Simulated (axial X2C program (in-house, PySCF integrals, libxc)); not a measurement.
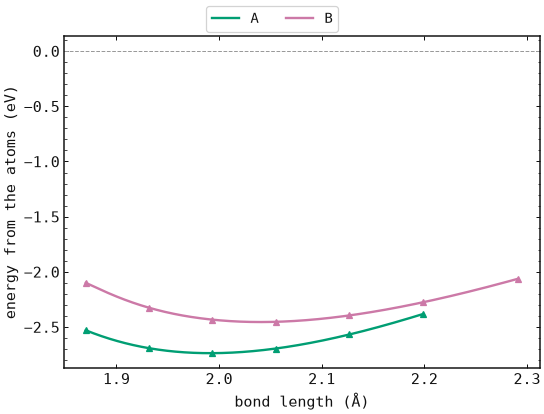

Energy from the atoms of AtF without and with spin-orbit coupling, each for the lowest determinant of its search; each curve counts from its own atoms. Two-component run: Diatomic molecule, all-electron two-component X2C with atomic mean field, collinear spin, one determinant with the occupation by ω held, energies from the lowest atomic determinants, closed shells restricted. Computed with an in-house axial X2C program; basis dyall-cv3z and dyall-av3z; with the Gaunt term; method CCSD; correlated electrons 24; virtual cutoff 25 Eh; natural virtual spinors 140; Ω = 0. The other run uses one-electron spin-free X2C with complex orbitals, without the two-electron relativistic terms, so the difference isn't spin-orbit coupling alone; closed shells. Splines pass through the computed points, which are marked.

**The curves are spin-free and two-component. Which is which?**

A: spin-free (−2.53 eV at 1.87 Å); B: two-component (−2.10 eV at 1.87 Å).

Of two timed runs behind this (inputs of 2 atoms), the shorter needed 7.4 min of wall time and the longer 9.8 min, on 2 threads of Arm Neoverse N1. The hosts were shared with other jobs, which can slow a run.
